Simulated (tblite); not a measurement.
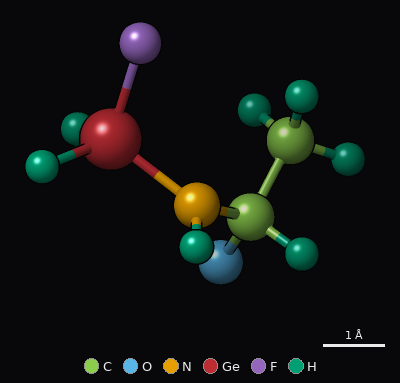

This is the input geometry for a relaxation of C2H7FGeNO (multiplicity 2). A ball-and-stick model, seen at a tilt.

All numbers below come from GFN2-xTB geometry optimisation, gas phase in tblite.

```xyz
13

C    -1.4848    0.2043    0.5242
C    -0.7379   -0.6668   -0.4666
O    -0.6241   -1.9798    0.0284
N     0.4453   -0.0913   -0.9639
Ge    1.7624    0.3600    0.2053
F     1.5317    2.0806    0.5765
H    -2.5523   -0.1159    0.4827
H    -1.1538    0.0302    1.5765
H    -1.3982    1.2747    0.3164
H    -1.4414   -0.7566   -1.3334
H     0.6705   -0.2165   -1.9511
H     3.1271    0.2959   -0.5307
H     1.8511   -0.4183    1.5181
```

Where does the relaxation end?

Answer. Over 140 geometry steps the energy falls by 1.074 eV. H11 moves most after the best rigid fit: 1.98 Å. Largest moves by element: H 1.98 Å, F 1.57 Å, O 0.95 Å, N 0.76 Å, C 0.45 Å, Ge 0.35 Å. Among the contacts that change: O3–Ge5 3.347 → 2.298 Å, C2–O3 1.408 → 1.316 Å, Ge5–H12 1.552 → 1.490 Å, C1–C2 1.516 → 1.558 Å. Bond angles that change, for instance: C2–N4–Ge5 118.9° → 103.1°, Ge5–N4–H11 119.5° → 134.6°, H12–Ge5–H13 109.6° → 123.5°. Among other motions, groups turn about C2–N4 by about 75°, C1–C2 by about 25°.

Final geometry:

```xyz
13

C    -1.8372   -0.0416    0.3804
C    -0.5555   -0.4904   -0.3840
O     0.1246   -1.4356    0.2296
N     0.3299    0.5834   -0.6324
Ge    1.8918    0.0322    0.1805
F     2.8117    1.5202   -0.1382
H    -2.4606   -0.9122    0.5538
H    -1.5209    0.3747    1.3323
H    -2.3771    0.7022   -0.1969
H    -0.9524   -0.8713   -1.3574
H     0.0232    1.4376   -1.0701
H     2.6916   -0.9629   -0.5872
H     1.8265    0.0643    1.6720
```

After the run, drawn alike:

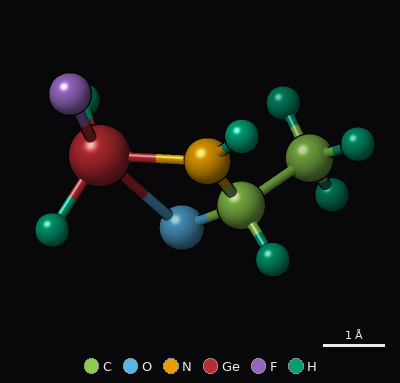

The GFN2-xTB geometry optimisation behind this (13 atoms in its input) needed 0.74 s of wall time on one thread of Arm Neoverse V1, with a peak memory of 0.17 GiB. The host was shared with other jobs.
